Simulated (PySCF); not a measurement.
## NMR shielding calculation of C4H9ClSi

C4H9ClSi, computed with GIAO BP86/pcSseg-1 NMR shielding, non-relativistic, gas phase (PySCF 2.14.0).

The geometry comes from this level: GFN2-xTB. Figures and captions count atoms from 1; the log counts them from 0 in places.

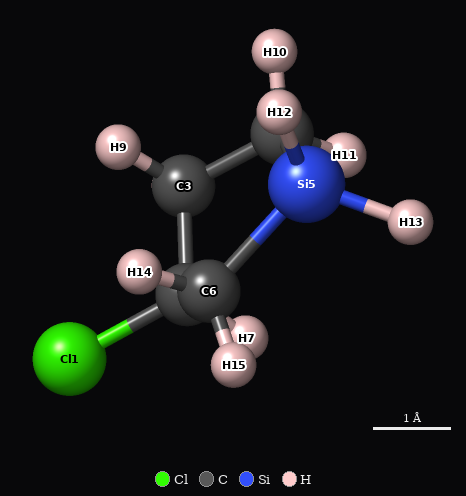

**Figure 1.** The structure (ball-and-stick view, seen at a tilt; atoms are numbered from 1 in the order of the input). Bond lengths as drawn: C–C 1.52 to 1.53 Å, C–Cl 1.79 Å, C–H 1.09 Å, C–Si 1.91 Å and H–Si 1.46 Å.

Input:
```
{"job": {"kind": "nmr", "xc": "BP86", "basis": "pcSseg-1", "pop": false}, "charge": 0, "multiplicity": 1}
Cl    -1.843701     2.248770     0.260794
C     -0.666486     0.915310     0.498963
C     -1.219891    -0.388248    -0.059544
C     -0.113721    -1.438705     0.069654
Si     1.494902    -0.491155    -0.327958
C      0.657293     1.218824    -0.181908
H     -0.533074     0.833730     1.580749
H     -2.129265    -0.685378     0.465645
H     -1.471175    -0.240825    -1.111774
H     -0.313837    -2.286217    -0.582268
H     -0.092676    -1.823951     1.089694
H      2.000659    -0.742003    -1.678269
H      2.538863    -0.700765     0.676760
H      0.466022     1.635660    -1.170978
H      1.221321     1.964405     0.374216
```

The first line tells a small driver script what to run in PySCF; the rest is the geometry in Å.

Run on 1 CPU thread, shared host.

Run as:
```bash
OMP_NUM_THREADS=1 python <driver script> task.json out
```

The program's output:
```
coarse grid: 13176 points
cycle   1  E = -907.4340669449  dE =  3.889e-01  |g| = 5.671e-01  |ddm| = 3.494e+00
cycle   2  E = -907.2949678764  dE =  1.391e-01  |g| = 9.099e-01  |ddm| = 1.360e+00
cycle   3  E = -907.5169834274  dE = -2.220e-01  |g| = 1.144e-01  |ddm| = 9.611e-01
cycle   4  E = -907.5201858506  dE = -3.202e-03  |g| = 4.621e-02  |ddm| = 1.996e-01
cycle   5  E = -907.5206514173  dE = -4.656e-04  |g| = 1.264e-02  |ddm| = 5.511e-02
cycle   6  E = -907.5206877102  dE = -3.629e-05  |g| = 3.903e-03  |ddm| = 1.390e-02
cycle   7  E = -907.5206914487  dE = -3.738e-06  |g| = 8.229e-04  |ddm| = 5.403e-03
final grid: 116856 points
cycle   8  E = -907.5660039893  dE = -4.668e-05  |g| = 6.471e-03  |ddm| = 2.948e-02
cycle   9  E = -907.5659932417  dE =  1.075e-05  |g| = 8.457e-03  |ddm| = 1.347e-02
cycle  10  E = -907.5660106532  dE = -1.741e-05  |g| = 1.808e-03  |ddm| = 9.342e-03
cycle  11  E = -907.5660113544  dE = -7.012e-07  |g| = 5.249e-04  |ddm| = 2.491e-03
cycle  12  E = -907.5660114230  dE = -6.855e-08  |g| = 9.569e-05  |ddm| = 6.512e-04
cycle  13  E = -907.5660114251  dE = -2.088e-09  |g| = 2.477e-05  |ddm| = 1.039e-04
cycle  14  E = -907.5660114252  dE = -1.451e-10  |g| = 4.863e-06  |ddm| = 3.266e-05
```

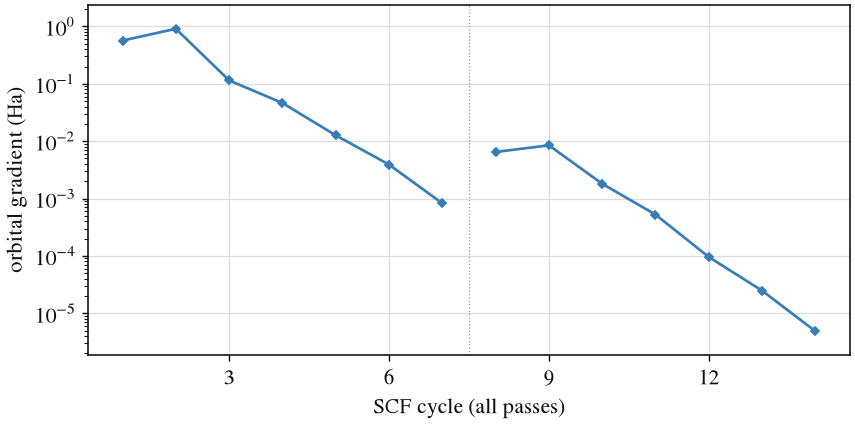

**Figure 2.** Convergence of the self-consistent field: orbital gradient against the SCF cycle. The dotted line marks the change from a coarse to the final integration grid. The first 7 cycles use a coarse grid, the final grid takes over at cycle 8, and the field converges after 14 cycles in all.

```
converged SCF energy = -907.5660114252

GIAO shielding tensors (ppm)
atom      isotropic    diamagn.    paramagn.     s11        s22        s33       span
  0 Cl     726.842    1146.312    -419.469    526.715    601.060   1052.752    526.038
  1 C      112.142     246.844    -134.702     72.784    111.401    152.240     79.456
  2 C      137.626     248.729    -111.103    108.532    141.212    163.136     54.604
  3 C      172.924     251.241     -78.317    156.092    168.245    194.434     38.342
  4 Si     368.081     880.446    -512.366    318.537    367.787    417.918     99.381
  5 C      158.143     251.528     -93.385    132.189    152.535    189.706     57.517
  6 H       27.778      30.856      -3.078     23.229     29.001     31.105      7.876
  7 H       29.218      30.219      -1.000     24.004     28.998     34.652     10.648
  8 H       30.111      31.185      -1.074     25.815     30.257     34.261      8.446
  9 H       30.544      29.636       0.907     25.911     27.577     38.142     12.231
 10 H       30.823      30.570       0.253     26.066     28.180     38.222     12.156
 11 H       27.338      28.774      -1.436     24.184     24.671     33.158      8.974
 12 H       27.381      28.844      -1.463     24.064     24.746     33.333      9.269
 13 H       30.561      30.596      -0.035     25.894     30.051     35.737      9.843
 14 H       30.003      29.922       0.081     25.709     28.214     36.085     10.376
```

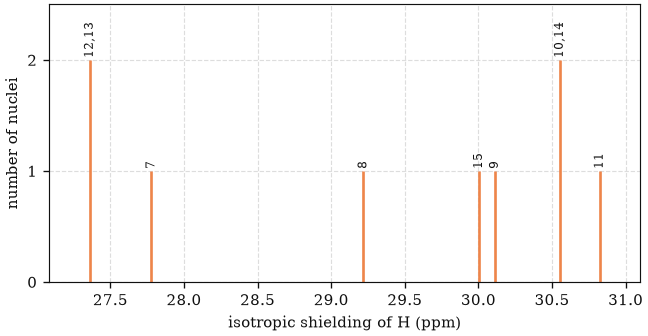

**Figure 3.** Isotropic shieldings of the hydrogen nuclei in this fixed geometry, labelled by atom number; shielding grows to the right, so chemical shift grows to the left. The least shielded is H12 (27.3 ppm), the most shielded H11 (30.8 ppm).

Key numbers:

| quantity | value |
| --- | --- |
| outcome | converged |
| total energy | −907.566011 hartree |
| HOMO | −6.80 eV |
| LUMO | −0.59 eV |
| dipole moment | 2.05 D |
| isotropic shielding, Cl | 726.8 ppm |
| isotropic shielding, C | 112.1 to 172.9 ppm |
| isotropic shielding, Si | 368.1 ppm |
| isotropic shielding, H | 27.3 to 30.8 ppm |
| wall time | 26 s |
| peak memory | 0.59 GiB |

Hardware used: one thread of Arm Neoverse V1. The machine was shared with other jobs.
